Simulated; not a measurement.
## Y on Cu(111): change of the work function

How does one ordered layer of Y (bridge site) change the work function of Cu(111), and what dipole does each adsorbate carry?

Method: plane-wave DFT, PBE, built-in PAW.

## (1) Starting point

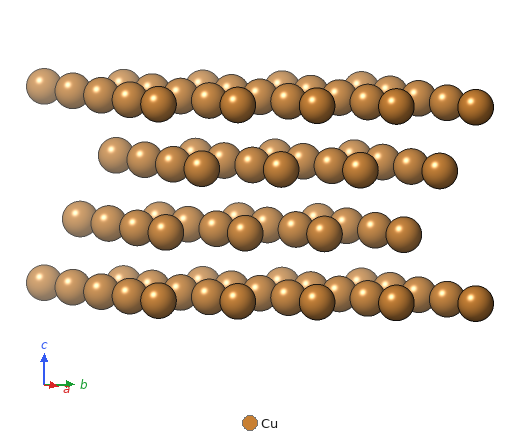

The starting structure, seen from the side, with the c axis up (copper orange). 4×4×1 cells are drawn. Some periodic images of atoms are drawn too.

The cell holds 4 atoms: 4 Cu. Cell: a = 2.553 Å, b = 2.553 Å, c = 24.253 Å, α = 90.0°, β = 90.0°, γ = 60.0°. Vacuum lies along c.

## (2) The clean slab

The bare slab comes first, as the zero from which every change is counted. The two lowest layers are held at bulk places and the upper ones relax. The dipole correction removes the false field that a one-sided slab makes across the periodic vacuum, so each face gets a flat vacuum level of its own.

Contents of input.yaml:

```yaml
crystal:
  lattice:
    - [2.5526554801, 0.0, 0.0]
    - [1.27632774, 2.2106644929, 0.0]
    - [0.0, 0.0, 24.2527034153]
  atoms:
    - { symbol: Cu, position: [0.0, 0.0, 0.3710926508] }
    - { symbol: Cu, position: [0.3333333333, 0.3333333333, 0.4570308836] }
    - { symbol: Cu, position: [0.6666666667, 0.6666666667, 0.5429691164] }
    - { symbol: Cu, position: [0.0, 0.0, 0.6289073492] }
kpoints:
  mp_grid: { grid: [13, 13, 1] }
hamiltonian:
  xc: pbe
scf:
  occupations: { method: fermi_dirac, width: 0.1 }
  convergence: { dr2_threshold: 1.0e-08 }
efield:
  axis: 3
  dipole_correction: true
  ramp_position: 0.97
  ramp_width: 0.06
relax:
  f_tol: 0.02
  max_steps: 60
  constraints: [{ sites: [0, 1] }]
output:
  write_potential: true
  write_density: true
  volumetric_format: npy
```

Command:

```bash
$ dft run input.yaml --threads 4 --pin off --max-ram 6144MiB --backend cpu --events-out ev --progress --plain --runs-dir out
```

Numbers of over 12 decimals in the logs are rounded to 6 here.

Output:

```text
Engine: dft, aarch64-unknown-linux-gnu
Pseudopotentials: kind: paw
Pseudopotential: Cu, paw, valence charge 19, recommended cutoff 420 eV (normal), Cu.paw
Functional definition: PBE
  parameter kappa = 0.804
  parameter beta = 0.066725
  exchange = pbe_x(kappa = kappa, mu = beta*pi^2/3)
  correlation = pbe_c(beta = beta)
Crystal: 4 atoms, lattice volume = 136.860 Å³
Basis set: ecut = 420 eV, 2739 PW (Γ), exchange–correlation on 36×36×360 points (8 copies of the dense FFT grid, shifted against one another)
Bands: 46, of which v1, the nominal top of the filled ones, is band 38 counted from 1 (37 counted from 0)
Symmetry: 6 space group operations
k-points: 21 of 169 (time reversal used)
Non-local potential: Cu, projectors of the file, l = 0: 3, l = 1: 2, l = 2: 3, l = 3: 1
PAW form: soft (Blöchl's): semilocal exchange-correlation on the pseudo side does not see the compensation charge
PAW one-centre angular grid: Cu, 590 points (default); XC on 64 Gauss nodes
Initial density: superposition of atomic densities (neutral atoms: chi_scale 0, normalization atom), corrected by the library's trained network
Initial wavefunctions: pseudopotential atomic-orbital guess
Functional: x = pbe(κ = 0.804, μ = 0.219515), c = pbe(β = 0.066725)
SCF iter   1: F=—  HF=-26499.775584 eV  |F-HF|=—  |Δ(HF+E_count)|=         —  Δρ=1.58e-3  dr2=3.12e-2  ethr=1.77e-3  p=0.000 e·Å  D=5.28e-14 V/Å  ΔV_dip=-0.00 eV  dr2_dipole=7.11e-8  V_vac-E_F(+/−)=4.76/4.76 eV  ⟨swp⟩=8.6  Hψ=4268  notcnv=0  defer=14
efield: sawtooth ramp at fractional position 0.9700 (set: `efield.ramp_position`, or a place that a band, a saddle search or an elastic batch's reference lends), width 0.0600; the density the first Hamiltonian is built on has a dipole p = 0.000 e·Å; the dipole correction subtracts the counter field D = 5.28e-14 V/Å, which shifts the + side's vacuum level by -0.00 eV against the − side's; the planar-averaged density in the ramp window peaks in size at 4.1e-5 e/Å³
preconditioner: auto → LDOS  [metal: Δε(μ)=0.060 eV  Ē_g=8.396 eV  σ=0.100 eV  W_gap=0.15  n_scr=18 (ndim 8)  ℏωp=21.1 eV  f_vac=0.614  D(μ)=1.58/eV (n_scr^D=10)  β→1.0]
SCF iter   2: F=—  HF=-26499.778990 eV  |F-HF|=—  |Δ(HF+E_count)|=   3.41e-3  Δρ=3.28e-3  dr2=1.06e-2  ethr=4.11e-5  p=-0.000 e·Å  D=-2.36e-5 V/Å  ΔV_dip=0.00 eV  dr2_dipole=7.07e-8  V_vac-E_F(+/−)=4.82/4.82 eV  ⟨swp⟩=2.8  Hψ=1892  notcnv=0  defer=27
SCF iter   3: F=—  HF=-26499.777021 eV  |F-HF|=—  |Δ(HF+E_count)|=   1.97e-3  Δρ=5.15e-4  dr2=3.62e-4  ethr=1.39e-5  p=-0.000 e·Å  D=-7.60e-6 V/Å  ΔV_dip=0.00 eV  dr2_dipole=4.84e-8  V_vac-E_F(+/−)=4.81/4.81 eV  ⟨swp⟩=2.0  Hψ=1367  notcnv=0  defer=27
SCF iter   4: F=—  HF=-26499.777121 eV  |F-HF|=—  |Δ(HF+E_count)|=   1.00e-4  Δρ=6.34e-4  dr2=5.50e-4  ethr=4.76e-7  p=-0.000 e·Å  D=-2.31e-6 V/Å  ΔV_dip=0.00 eV  dr2_dipole=1.34e-9  V_vac-E_F(+/−)=4.81/4.81 eV  ⟨swp⟩=3.0  Hψ=1979  notcnv=0  defer=27
SCF iter   5: F=—  HF=-26499.777107 eV  |F-HF|=—  |Δ(HF+E_count)|=   1.44e-5  Δρ=1.85e-4  dr2=2.94e-5  ethr=4.76e-7  p=0.000 e·Å  D=7.77e-7 V/Å  ΔV_dip=-0.00 eV  dr2_dipole=1.35e-12  V_vac-E_F(+/−)=4.82/4.82 eV  ⟨swp⟩=2.0  Hψ=1418  notcnv=0  defer=27
SCF iter   6: F=—  HF=-26499.777113 eV  |F-HF|=—  |Δ(HF+E_count)|=   6.49e-6  Δρ=1.11e-4  dr2=1.11e-5  ethr=3.87e-8  p=0.000 e·Å  D=5.81e-7 V/Å  ΔV_dip=-0.00 eV  dr2_dipole=4.03e-11  V_vac-E_F(+/−)=4.82/4.82 eV  ⟨swp⟩=2.9  Hψ=1794  notcnv=0  defer=27
SCF iter   7: F=—  HF=-26499.777115 eV  |F-HF|=—  |Δ(HF+E_count)|=   1.61e-6  Δρ=4.02e-5  dr2=1.75e-6  ethr=1.46e-8  p=0.000 e·Å  D=3.49e-7 V/Å  ΔV_dip=-0.00 eV  dr2_dipole=1.50e-11  V_vac-E_F(+/−)=4.82/4.82 eV  ⟨swp⟩=2.3  Hψ=1196  notcnv=0  defer=27
SCF iter   8: F=—  HF=-26499.777115 eV  |F-HF|=—  |Δ(HF+E_count)|=   3.59e-7  Δρ=4.61e-6  dr2=7.12e-8  ethr=2.30e-9  p=0.000 e·Å  D=1.26e-7 V/Å  ΔV_dip=-0.00 eV  dr2_dipole=9.02e-13  V_vac-E_F(+/−)=4.82/4.82 eV  ⟨swp⟩=2.0  Hψ=1330  notcnv=0  defer=27
SCF iter   9: F=-26499.777115 eV  HF=-26499.777115 eV  |F-HF|=5.19e-8  |Δ(HF+E_count)|=   1.04e-7  Δρ=1.81e-6  dr2=5.65e-9  ethr=1.32e-11  p=-0.000 e·Å  D=-9.04e-8 V/Å  ΔV_dip=0.00 eV  dr2_dipole=7.42e-13  V_vac-E_F(+/−)=4.82/4.82 eV  ⟨swp⟩=8.0  Hψ=6956  notcnv=0
SCF 1 converged in 9 iterations: F = -26499.777115 eV  dr2 = 5.65e-9
  greatest PAW one-centre occupation: 1.000 electrons in one spin orbital (limit 2), on the Cu atom at site 0 (counted from 0), in its partial waves of l = 0
relax step   1: F+E_penalty+E_count = -26499.77711533 eV  Δ(F+E_penalty+E_count) = +0.000e0 eV  max|allowed force component| = 4.533e-2 eV/Å  Δτ_max = 0.0000 Å  (9 SCF iters, accepted)
Initial density: handed on by an earlier stage of this run
Initial wavefunctions: those handed on with the density
iter 1 solved again at ethr=1.62e-7 eV; its pass at ethr=3.10e-3 eV (dr2=1.23e-4 eV) is discarded
SCF iter   1: F=—  HF=-26499.777334 eV  |F-HF|=—  |Δ(HF+E_count)|=         —  Δρ=4.21e-4  dr2=1.23e-4  ethr=1.62e-7  p=0.000 e·Å  D=2.12e-7 V/Å  ΔV_dip=-0.00 eV  dr2_dipole=4.28e-7  V_vac-E_F(+/−)=4.82/4.82 eV  ⟨swp⟩=2.8  Hψ=3048  notcnv=0  defer=34
efield: sawtooth ramp at fractional position 0.9700 (set: `efield.ramp_position`, or a place that a band, a saddle search or an elastic batch's reference lends), width 0.0600; the density the first Hamiltonian is built on has a dipole p = 0.000 e·Å; the dipole correction subtracts the counter field D = 2.12e-7 V/Å, which shifts the + side's vacuum level by -0.00 eV against the − side's; the planar-averaged density in the ramp window peaks in size at 2.7e-5 e/Å³
preconditioner: auto → LDOS  [metal: Δε(μ)=0.061 eV  Ē_g=8.474 eV  σ=0.100 eV  W_gap=0.15  n_scr=18 (ndim 8)  ℏωp=21.1 eV  f_vac=0.614  D(μ)=1.59/eV (n_scr^D=10)  β→1.0]
SCF iter   2: F=—  HF=-26499.777298 eV  |F-HF|=—  |Δ(HF+E_count)|=   3.63e-5  Δρ=2.68e-4  dr2=9.86e-5  ethr=1.62e-7  p=0.000 e·Å  D=2.08e-4 V/Å  ΔV_dip=-0.01 eV  dr2_dipole=1.32e-5  V_vac-E_F(+/−)=4.82/4.82 eV  ⟨swp⟩=2.0  Hψ=1652  notcnv=0  defer=34
SCF iter   3: F=—  HF=-26499.777296 eV  |F-HF|=—  |Δ(HF+E_count)|=   1.50e-6  Δρ=3.14e-4  dr2=8.63e-5  ethr=1.30e-7  p=-0.000 e·Å  D=-5.56e-5 V/Å  ΔV_dip=0.00 eV  dr2_dipole=2.88e-6  V_vac-E_F(+/−)=4.82/4.82 eV  ⟨swp⟩=2.0  Hψ=1696  notcnv=0  defer=34
SCF iter   4: F=—  HF=-26499.777280 eV  |F-HF|=—  |Δ(HF+E_count)|=   1.61e-5  Δρ=9.14e-5  dr2=8.37e-6  ethr=1.13e-7  p=-0.000 e·Å  D=-2.47e-5 V/Å  ΔV_dip=0.00 eV  dr2_dipole=4.91e-7  V_vac-E_F(+/−)=4.82/4.82 eV  ⟨swp⟩=2.2  Hψ=1252  notcnv=0  defer=34
SCF iter   5: F=—  HF=-26499.777278 eV  |F-HF|=—  |Δ(HF+E_count)|=   2.26e-6  Δρ=4.39e-5  dr2=1.79e-6  ethr=1.10e-8  p=0.000 e·Å  D=2.79e-6 V/Å  ΔV_dip=-0.00 eV  dr2_dipole=1.25e-7  V_vac-E_F(+/−)=4.82/4.82 eV  ⟨swp⟩=2.1  Hψ=1358  notcnv=0  defer=34
SCF iter   6: F=—  HF=-26499.777277 eV  |F-HF|=—  |Δ(HF+E_count)|=   3.71e-7  Δρ=8.47e-6  dr2=1.30e-7  ethr=2.35e-9  p=-0.000 e·Å  D=-1.83e-6 V/Å  ΔV_dip=0.00 eV  dr2_dipole=2.65e-8  V_vac-E_F(+/−)=4.82/4.82 eV  ⟨swp⟩=2.0  Hψ=1393  notcnv=0  defer=34
SCF iter   7: F=-26499.777278 eV  HF=-26499.777277 eV  |F-HF|=4.39e-8  |Δ(HF+E_count)|=   1.10e-7  Δρ=2.01e-6  dr2=5.57e-9  ethr=1.32e-11  p=-0.000 e·Å  D=-8.49e-7 V/Å  ΔV_dip=0.00 eV  dr2_dipole=9.45e-10  V_vac-E_F(+/−)=4.82/4.82 eV  ⟨swp⟩=8.7  Hψ=7235  notcnv=0
SCF 2 converged in 7 iterations: F = -26499.777278 eV  dr2 = 5.57e-9
relax step   2: F+E_penalty+E_count = -26499.77727754 eV  Δ(F+E_penalty+E_count) = -1.622e-4 eV  max|allowed force component| = 2.714e-2 eV/Å  Δτ_max = 0.0046 Å  (7 SCF iters, accepted)
SCF iter   1: F=—  HF=-26499.777469 eV  |F-HF|=—  |Δ(HF+E_count)|=         —  Δρ=5.59e-4  dr2=2.15e-4  ethr=2.86e-6  p=-0.000 e·Å  D=-4.58e-7 V/Å  ΔV_dip=0.00 eV  dr2_dipole=1.30e-7  V_vac-E_F(+/−)=4.82/4.82 eV  ⟨swp⟩=2.9  Hψ=1965  notcnv=0  defer=34
efield: sawtooth ramp at fractional position 0.9700 (set: `efield.ramp_position`, or a place that a band, a saddle search or an elastic batch's reference lends), width 0.0600; the density the first Hamiltonian is built on has a dipole p = -0.000 e·Å; the dipole correction subtracts the counter field D = -4.58e-7 V/Å, which shifts the + side's vacuum level by +0.00 eV against the − side's; the planar-averaged density in the ramp window peaks in size at 2.7e-5 e/Å³
preconditioner: auto → LDOS  [metal: Δε(μ)=0.062 eV  Ē_g=8.471 eV  σ=0.100 eV  W_gap=0.15  n_scr=18 (ndim 8)  ℏωp=21.1 eV  f_vac=0.613  D(μ)=1.59/eV (n_scr^D=10)  β→1.0]
SCF iter   2: F=—  HF=-26499.777389 eV  |F-HF|=—  |Δ(HF+E_count)|=   7.99e-5  Δρ=3.74e-4  dr2=1.86e-4  ethr=2.83e-7  p=0.000 e·Å  D=2.83e-4 V/Å  ΔV_dip=-0.01 eV  dr2_dipole=2.51e-5  V_vac-E_F(+/−)=4.81/4.82 eV  ⟨swp⟩=2.1  Hψ=1929  notcnv=0  defer=33
SCF iter   3: F=—  HF=-26499.777399 eV  |F-HF|=—  |Δ(HF+E_count)|=   1.01e-5  Δρ=5.40e-4  dr2=2.40e-4  ethr=2.44e-7  p=-0.000 e·Å  D=-9.64e-5 V/Å  ΔV_dip=0.00 eV  dr2_dipole=4.69e-6  V_vac-E_F(+/−)=4.82/4.82 eV  ⟨swp⟩=2.0  Hψ=1749  notcnv=0  defer=33
SCF iter   4: F=—  HF=-26499.777364 eV  |F-HF|=—  |Δ(HF+E_count)|=   3.55e-5  Δρ=1.82e-4  dr2=2.82e-5  ethr=2.44e-7  p=-0.000 e·Å  D=-5.48e-5 V/Å  ΔV_dip=0.00 eV  dr2_dipole=3.96e-7  V_vac-E_F(+/−)=4.82/4.82 eV  ⟨swp⟩=2.0  Hψ=1282  notcnv=0  defer=33
SCF iter   5: F=—  HF=-26499.777366 eV  |F-HF|=—  |Δ(HF+E_count)|=   2.40e-6  Δρ=9.67e-5  dr2=7.63e-6  ethr=3.71e-8  p=0.000 e·Å  D=1.06e-5 V/Å  ΔV_dip=-0.00 eV  dr2_dipole=2.19e-7  V_vac-E_F(+/−)=4.82/4.82 eV  ⟨swp⟩=2.0  Hψ=1328  notcnv=0  defer=33
SCF iter   6: F=—  HF=-26499.777361 eV  |F-HF|=—  |Δ(HF+E_count)|=   5.06e-6  Δρ=2.58e-5  dr2=7.02e-7  ethr=1.00e-8  p=0.000 e·Å  D=8.18e-6 V/Å  ΔV_dip=-0.00 eV  dr2_dipole=6.34e-8  V_vac-E_F(+/−)=4.82/4.82 eV  ⟨swp⟩=2.1  Hψ=1360  notcnv=0  defer=33
SCF iter   7: F=-26499.777361 eV  HF=-26499.777361 eV  |F-HF|=8.72e-8  |Δ(HF+E_count)|=   6.54e-8  Δρ=3.14e-6  dr2=7.39e-9  ethr=1.32e-11  p=0.000 e·Å  D=1.14e-5 V/Å  ΔV_dip=-0.00 eV  dr2_dipole=4.35e-10  V_vac-E_F(+/−)=4.82/4.82 eV  ⟨swp⟩=9.1  Hψ=7765  notcnv=0
SCF 3 converged in 7 iterations: F = -26499.777361 eV  dr2 = 7.39e-9
relax step   3: F+E_penalty+E_count = -26499.77736100 eV  Δ(F+E_penalty+E_count) = -8.346e-5 eV  max|allowed force component| = 4.979e-4 eV/Å  Δτ_max = 0.0063 Å  (7 SCF iters, accepted)
NSCF: frozen V_eff on 21 k-points
the band table was solved once a step of the walk had ended and its energy, with any forces and stress, was formed, with the checks that follow a solve (5160 applications of the Hamiltonian). They found nothing against the state; the energy, forces and stress were not computed again (output.eigenvalues in the input reference)
WARN: The output density's exchange-correlation potential varies sharply where the density is thin. Do not read a vacuum level from v_tot or v_xc, or from such a field of the output density. On a cell that repeats whose density bears no net charge and no dipole along the vacuum's axis use v_es (v_loc + v_h of the components); under efield.dipole_correction with no amplitude use v_es + v_field, which holds any externa [...]
SCF converged after 7 iterations
Free energy (F): -26499.777361 eV
Harris-Foulkes:  -26499.777361 eV  (|F-HF|=8.72e-8)
Internal energy: -26499.726160 eV  (E = F + TS)
E sigma→0 (E₀):  -26499.751761 eV
Entropy (-TS):   -0.051201 eV (-12.800 meV/atom)
Fermi energy:    2.669712 eV
Dipole field:    D = -0.000023 V/Å  (p = -0.000017 e·Å, saw-weighted, corrected)
Work function:   Φ+ = 4.8204 eV   Φ− = 4.8198 eV
Levels:          The Fermi level and band energies are counted from a zero that moves with the ramp; work functions are not
--- Per-component energies (eV) ---
  E_band       = -2495.306319
  E_kinetic    = 1198.599895
  E_local      = -181314.282114  (includes V_loc(G=0)·N_el)
  E_nonlocal   = 1563.684232
  E_hartree    = 89165.534265
  E_xc         = -355.961963
  E_vxc        = -459.133568  (∫ρ·V_xc dr)
  E_paw        = -6655.744888  (= ΣΔE_a)
  E_vpaw       = -1815.244543  (= ΣTr[D̂ρ^β])
  E_aug_tail   = 0.001088  (compensation charges beyond the density's cutoff)
  E_efield     = 0.000000  (sawtooth field / dipole correction)
  E_vefield    = 0.000009  (∫n·V_field dr)
  E_ewald      = 69898.443325
  E_smearing   = -0.051201  (= −TS)
  E_closure    = 0.000000  (closes the sum)
  Σ components = -26499.777361   (vs F -26499.777361, Δ=0.00e0)
--- Forces (eV/Å), atoms counted from 1 ---
  atom   1  Cu     0.00000000     0.00000000     0.00296109
  atom   2  Cu     0.00000000     0.00000000    -0.00321279
  atom   3  Cu    -0.00000000     0.00000000     0.00049794
  atom   4  Cu    -0.00000000    -0.00000000    -0.00020925
  max |Σ_I F_I| component: 3.70e-5 eV/Å
--- Band table (eV; the first three rows and the last of 21) ---
  k-point 0: bands = [... 34 lower, 0.6919, 1.0181, 1.0181, 1.1288, 1.1288, 1.4928, 2.4542, 6.9328, ... 4 higher]
  k-point 1: bands = [... 34 lower, 0.7141, 0.8100, 0.9390, 1.0146, 1.1303, 1.8749, 2.9307, 7.0844, ... 4 higher]
  k-point 2: bands = [... 34 lower, 0.6407, 0.7009, 1.0046, 1.1337, 1.1382, 2.5254, 3.9293, 7.5389, ... 4 higher]
  k-point 20: bands = [... 34 lower, 1.0445, 1.0925, 4.9135, 5.8351, 6.8798, 7.2340, 7.4013, 8.3244, ... 4 higher]
--- Relaxed structure (3 steps of the walk, 3 accepted, 0 SCFs on fresh bases) ---
  F+E_penalty+E_count = -26499.77736100 eV   max|allowed force component| = 4.979e-4 eV/Å
  atoms:
    - { symbol: Cu, position: [0.0, 0.0, 0.3710926508] }
    - { symbol: Cu, position: [0.333333, 0.333333, 0.4570308836] }
    - { symbol: Cu, position: [0.666667, 0.666667, 0.543419] }
    - { symbol: Cu, position: [4.42263855686318e-19, 0, 0.629327] }
```

Wall time 8.5 s (4 threads of Arm Neoverse V2, shared host); peak memory 0.54 GiB.

The steps of the relaxation:

```csv
step,energy less that of the first step (eV),largest force component (eV/Å)
1,0.0000,0.0453
2,-0.0002,0.0271
3,-0.0002,0.0005
```

The run keeps the 6 symmetry operations that it works with, so distortions that break them were not tested.

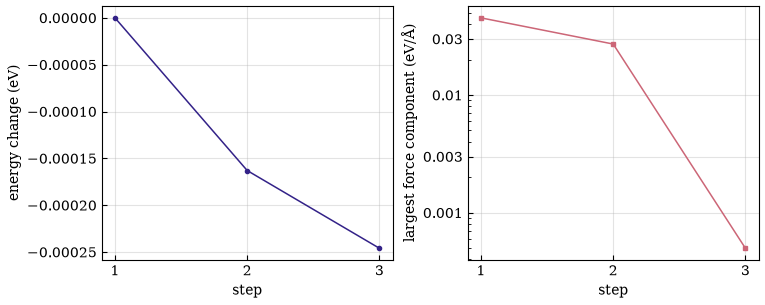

Energy and largest force along the relaxation.

The atoms that moved most (Å):

```csv
atom,dx,dy,dz,length
Cu3,0.000,0.000,0.011,0.011
Cu4,0.000,0.000,0.010,0.010
```

Numbers from this step:

```yaml
energy_at_zero_smearing: -26499.7518 eV
work_function_upper_face: 4.820 eV
dipole_along_the_normal: -1.70e-5 e·Å
```

Running mean over 2.084 Å of the planar mean; the ramp of the sawtooth is left out. Electron's electrostatic potential energy less the Fermi level against z:

```csv
z (Å),electron's electrostatic potential energy less the Fermi level (eV)
3,4.82
4,4.82
5,4.82
6,4.77
7,4.15
8,-2.68
9,-8.46
10,-8.74
11,-8.84
12,-8.74
13,-8.84
14,-8.78
15,-8.62
16,-5.26
17,3.42
18,4.72
19,4.81
20,4.82
21,4.82
```

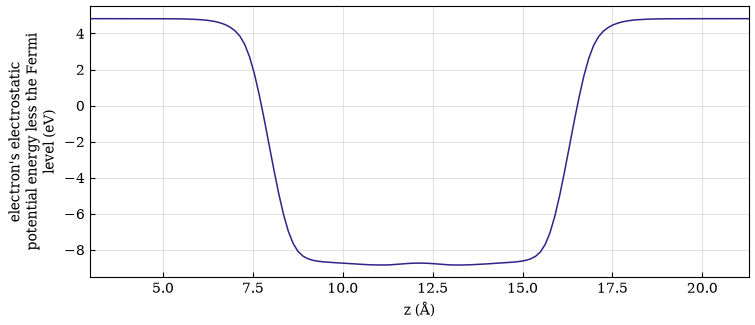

Electron's electrostatic potential energy less the Fermi level against z.

The relaxation took 3 steps and lowered the energy by 2.5e-4 eV; the largest force on the free atoms ends at 5.0e-4 eV/Å.

The work function of the upper face is 4.82 eV.

[end of part 1 of 4]

[Logs are printed without paths, hosts, clocks, repeated set-up lines and the standing remarks that a program may print on its own settings, such as how far it seeks lower states.]

[Hosts, paths, dates, database ids (printed as entryN), source tags and the programs' standing remarks are cut or masked in the printed files.]

[Maps of the electrostatic potential energy from the program leave out the sawtooth potential of an applied field or a dipole correction, so their vacuum need not be flat; planar profiles and work functions include it.]
